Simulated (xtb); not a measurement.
# A workflow on C2H7BClN (SMILES CB(Cl)CN), part 2 of 2

xtb 6.7.1 later snapshot. The steps go on from the part before.

## 3. Vibrational wavenumbers at GFN2-xTB (run 2)

Input file detailed.inp:

```
$chrg 0
$spin 0
$end
```

Input file coord:

```
$coord
     -2.741841428742      1.313321862092      1.958096415815  c
     -0.175045330924     -0.041082645949      1.260900859395  b
      1.612635582972     -1.346184199400      3.607203712992  cl
      0.727846914161     -0.266545869878     -1.597839027416  c
      3.385595530357     -0.910791300286     -1.960836518695  n
     -2.347191024875      3.193542664311      2.702931967836  h
     -3.986301670853      1.561291724166      0.343174264232  h
     -3.783042728888      0.327338359308      3.431610361492  h
      0.393176417490      1.513670625825     -2.602096181826  h
     -0.557884946512     -1.648672660169     -2.507383108460  h
      3.720662869514     -1.450610465046     -3.768189481549  h
      3.897087700509     -2.349420901702     -0.803152500227  h
$end
```

Launch:

```console
xtb --hess --input detailed.inp -- coord > coord.out
```

The program printed, shortened:

```text
* xtb version 6.7.1
[...]
          :  # basis functions                  33          :
[...]
          :  # electrons                        30          :
[...]
          :  Hamiltonian                  GFN2-xTB          :
[...]
          :  net charge                          0          :
          :  unpaired electrons                  0          :
[...]
   *** convergence criteria satisfied after 13 iterations ***
[...]
         ::                     SUMMARY                     ::
         :::::::::::::::::::::::::::::::::::::::::::::::::::::
         :: total energy             -16.561133156904 Eh    ::
         :: gradient norm              0.000052119058 Eh/a0 ::
         :: HOMO-LUMO gap              3.294692466611 eV    ::
         ::.................................................::
         :: SCC energy               -16.720935378154 Eh    ::
         :: -> isotropic ES            0.040313676578 Eh    ::
         :: -> anisotropic ES          0.003961832085 Eh    ::
         :: -> anisotropic XC          0.007924306321 Eh    ::
         :: -> dispersion             -0.006295175301 Eh    ::
         :: repulsion energy           0.159802221251 Eh    ::
         :: add. restraining           0.000000000000 Eh    ::
         :: total charge               0.000000000000 e     ::
         :::::::::::::::::::::::::::::::::::::::::::::::::::::
[...]
        15        2.0000           -0.3617105              -9.8426 (HOMO)
        16                         -0.2406358              -6.5480 (LUMO)
[...]
molecular dipole:
                 x           y           z       tot (Debye)
 q only:       -0.555       0.154      -0.463
   full:       -0.676      -0.107      -0.549       2.231
molecular quadrupole (traceless):
[...]
          | TOTAL ENERGY              -16.561133160992 Eh   |
          | TOTAL ENTHALPY            -16.458885529784 Eh   |
          | TOTAL FREE ENERGY         -16.498821683213 Eh   |
          | GRADIENT NORM               0.000055300812 Eh/α |
[...]
```

Standard error:

```text
normal termination of xtb
```

It also wrote vibspectrum:

```text
$vibrational spectrum
#  mode     symmetry     wave number   IR intensity    selection rules
#                         cm**(-1)      (km*mol⁻¹)        IR
     1                      -0.00         0.00000          -
     2                      -0.00         0.00000          -
     3                       0.00         0.00000          -
     4                       0.00         0.00000          -
     5                       0.00         0.00000          -
     6                       0.00         0.00000          -
     7        a             51.44         1.43364         YES
     8        a             88.28         8.36170         YES
     9        a            167.16         1.00576         YES
    10        a            219.23        39.76266         YES
    11        a            264.03         1.70803         YES
    12        a            321.52         6.38870         YES
    13        a            440.45         4.38743         YES
    14        a            561.64         1.09627         YES
    15        a            695.39        12.40655         YES
    16        a            813.91        20.98269         YES
    17        a            852.10       131.07408         YES
    18        a            926.57        86.66746         YES
    19        a           1016.09       159.00426         YES
    20        a           1066.74        78.38822         YES
    21        a           1119.74        42.77539         YES
    22        a           1140.03        49.70106         YES
    23        a           1207.08        26.02188         YES
    24        a           1338.42         2.79446         YES
    25        a           1387.18        39.02482         YES
    26        a           1459.26         8.22912         YES
    27        a           1477.63         3.01778         YES
    28        a           1482.54         1.96661         YES
    29        a           1564.64        47.57887         YES
    30        a           2756.11        67.55472         YES
    31        a           2932.54        26.46245         YES
    32        a           3001.51        10.44830         YES
    33        a           3033.46        22.08164         YES
    34        a           3046.01        15.63109         YES
    35        a           3390.39        14.41738         YES
    36        a           3421.37        11.07373         YES
$end
```

It took 0.24 s on 1 thread of Arm Neoverse V2, shared host.

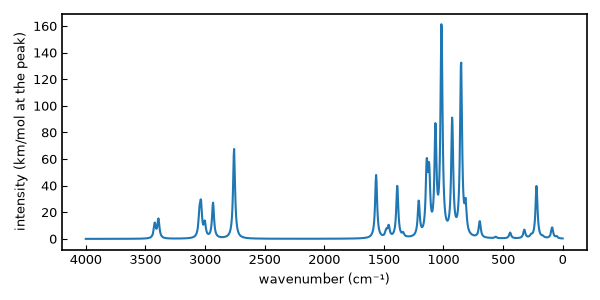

Harmonic infrared spectrum, unscaled, lines broadened by 10 cm⁻¹.

## 4. The harmonic vibrations at GFN2-xTB (run 3)

Input file .CHRG:

```
0
```

Input file .UHF:

```
0
```

Input file detailed.inp:

```
$thermo
   temp=298.15,400.0,600.0,800.0,1000.0,1500.0
   sthr=1
$end
```

coord is that of step 3.

Launch:

```console
xtb --hess -I detailed.inp -- coord > coord.out 2> xtb.err
```

The program printed, shortened:

```text
* xtb version 6.7.1
[...]
          :  # basis functions                  33          :
[...]
          :  # electrons                        30          :
[...]
          :  Hamiltonian                  GFN2-xTB          :
[...]
          :  net charge                          0          :
          :  unpaired electrons                  0          :
[...]
   *** convergence criteria satisfied after 13 iterations ***
[...]
         ::                     SUMMARY                     ::
         :::::::::::::::::::::::::::::::::::::::::::::::::::::
         :: total energy             -16.561133156904 Eh    ::
         :: gradient norm              0.000052119058 Eh/a0 ::
         :: HOMO-LUMO gap              3.294692466611 eV    ::
         ::.................................................::
         :: SCC energy               -16.720935378154 Eh    ::
         :: -> isotropic ES            0.040313676578 Eh    ::
         :: -> anisotropic ES          0.003961832085 Eh    ::
         :: -> anisotropic XC          0.007924306321 Eh    ::
         :: -> dispersion             -0.006295175301 Eh    ::
         :: repulsion energy           0.159802221251 Eh    ::
         :: add. restraining           0.000000000000 Eh    ::
         :: total charge               0.000000000000 e     ::
         :::::::::::::::::::::::::::::::::::::::::::::::::::::
[...]
        15        2.0000           -0.3617105              -9.8426 (HOMO)
        16                         -0.2406358              -6.5480 (LUMO)
[...]
molecular dipole:
                 x           y           z       tot (Debye)
 q only:       -0.555       0.154      -0.463
   full:       -0.676      -0.107      -0.549       2.231
molecular quadrupole (traceless):
[...]
          | TOTAL ENERGY              -16.561133160992 Eh   |
          | TOTAL ENTHALPY            -16.370321966452 Eh   |
          | TOTAL FREE ENERGY         -16.735057515768 Eh   |
          | GRADIENT NORM               0.000055300812 Eh/α |
[...]
```

Standard error:

```text
normal termination of xtb
```

It also wrote vibspectrum:

```text
$vibrational spectrum
#  mode     symmetry     wave number   IR intensity    selection rules
#                         cm**(-1)      (km*mol⁻¹)        IR
     1                      -0.00         0.00000          -
     2                      -0.00         0.00000          -
     3                       0.00         0.00000          -
     4                       0.00         0.00000          -
     5                       0.00         0.00000          -
     6                       0.00         0.00000          -
     7        a             51.44         1.43364         YES
     8        a             88.28         8.36170         YES
     9        a            167.16         1.00576         YES
    10        a            219.23        39.76266         YES
    11        a            264.03         1.70803         YES
    12        a            321.52         6.38870         YES
    13        a            440.45         4.38743         YES
    14        a            561.64         1.09627         YES
    15        a            695.39        12.40655         YES
    16        a            813.91        20.98269         YES
    17        a            852.10       131.07408         YES
    18        a            926.57        86.66746         YES
    19        a           1016.09       159.00426         YES
    20        a           1066.74        78.38822         YES
    21        a           1119.74        42.77539         YES
    22        a           1140.03        49.70106         YES
    23        a           1207.08        26.02188         YES
    24        a           1338.42         2.79446         YES
    25        a           1387.18        39.02482         YES
    26        a           1459.26         8.22912         YES
    27        a           1477.63         3.01778         YES
    28        a           1482.54         1.96661         YES
    29        a           1564.64        47.57887         YES
    30        a           2756.11        67.55472         YES
    31        a           2932.54        26.46245         YES
    32        a           3001.51        10.44830         YES
    33        a           3033.46        22.08164         YES
    34        a           3046.01        15.63109         YES
    35        a           3390.39        14.41738         YES
    36        a           3421.37        11.07373         YES
$end
```

Run time: 0.24 s. Hardware: 1 thread of Arm Neoverse V2, shared host.

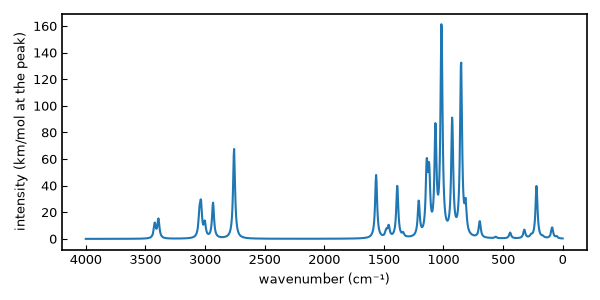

Harmonic infrared spectrum, unscaled, lines broadened by 10 cm⁻¹.

## 5. Results

What follows sums up all 2 parts.

```
                                       quantity          value
       run 1, GFN2-xTB: total energy at the end   -16.56113 Eh
                 run 1, GFN2-xTB: dipole moment         2.23 D
                   run 1, GFN2-xTB: HOMO energy       -9.84 eV
                   run 1, GFN2-xTB: LUMO energy       -6.55 eV
                 run 1, GFN2-xTB: HOMO–LUMO gap        3.29 eV
             run 1, GFN2-xTB: dispersion energy  -16.53 kJ/mol
run 1, GFN2-xTB: mean polarisability (D4 model)     60.4 bohr³
    run 2, GFN2-xTB: lowest harmonic wavenumber        51 cm⁻¹
   run 2, GFN2-xTB: highest harmonic wavenumber      3421 cm⁻¹
             run 2, GFN2-xTB: zero-point energy   246.7 kJ/mol
```

The optimisation (run 1, GFN2-xTB) took 60 steps and changed the energy by -0.515 eV. Mulliken charges (run 1, GFN2-xTB) run from -0.34 on N5 to +0.33 on B2. All 30 modes (run 2, GFN2-xTB) are real, so the shape is a minimum at this level. Mulliken charges (run 2, GFN2-xTB) run from -0.34 on N5 to +0.33 on B2. All 30 modes (run 3, GFN2-xTB) are real, so the shape is a minimum at this level.
